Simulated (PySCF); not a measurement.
# OsF (quartet): what the fields show

```xyz
2

Os    0.0000    0.0000   -0.1635
F     0.0000    0.0000    1.6525
```

Core potentials replace the inner electrons of Os.

Computed with PBE0/def2-TZVPP, non-relativistic Hamiltonian with scalar-relativistic core potentials where named, at a bond length of 1.816 Å (PySCF 2.14.0).

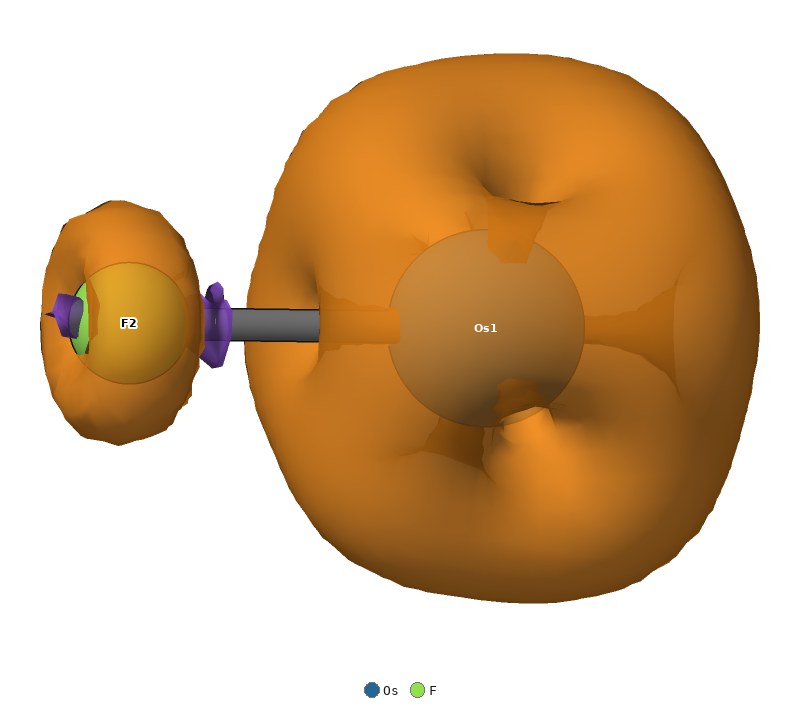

Figure 1. Isosurfaces of the spin density at +0.08 (orange) and −0.08 e/Å³ (purple), seen from one side.

Describe the spin distribution.

Answer. The unpaired spin (3 electrons) lies mostly on Os1 (about 2.8) and F2 (about 0.2), in electrons by Hirshfeld's partition.

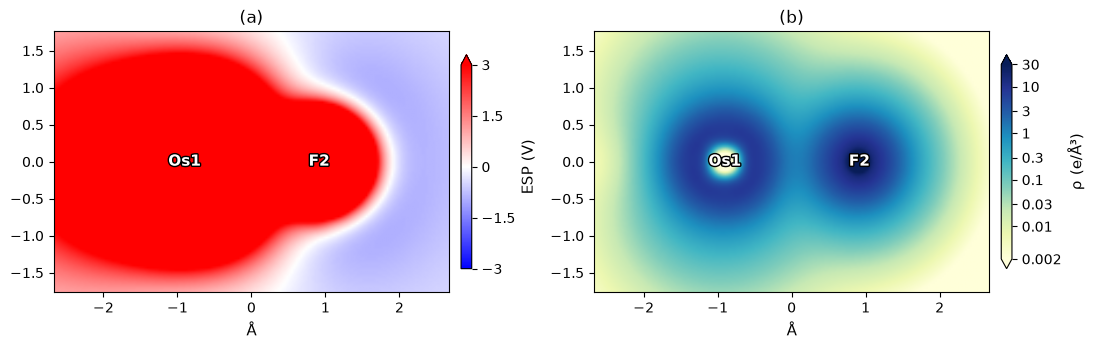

Figure 2. (a) molecular electrostatic potential; (b) electron density on a plane that holds the molecular axis.

Interpret the plot.

Answer. The section cuts through Os and F sites.
Os–F (1.82 Å): ρ at the midpoint is about 1.3 e/Å³.
In this plane, outside the dense part of the molecule, the potential is most negative (−0.9 V) near F2.

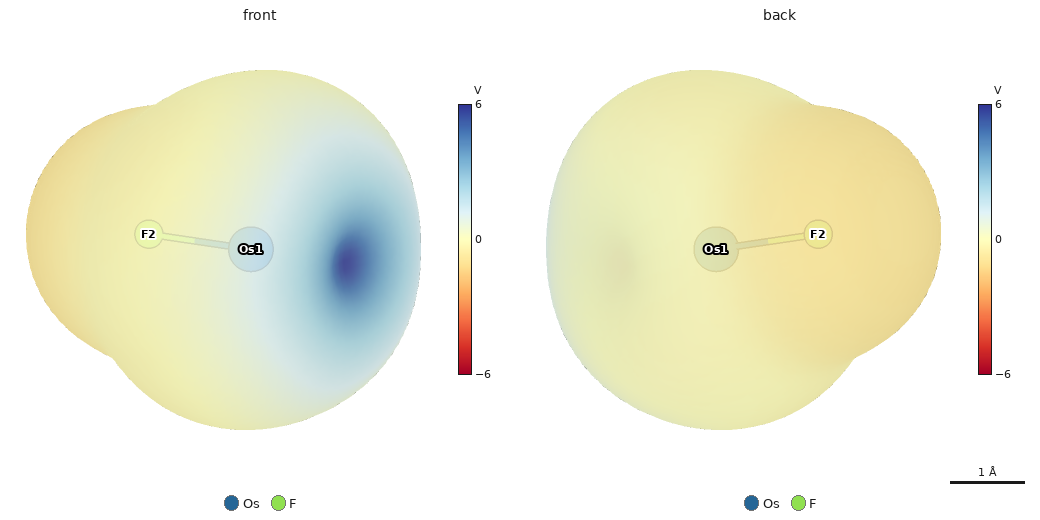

Figure 3. The molecular electrostatic potential painted on the density surface at 0.001 e/bohr³, seen from the front and from behind; the colour scale runs from red (negative) to blue (positive).

Which sites attract a positive test charge, and which a negative one?

Answer. A positive charge is drawn to the negative regions and a negative charge to the positive ones. The most negative region (about −0.8 V) lies over F2, the most positive (about +5.1 V) over Os1.
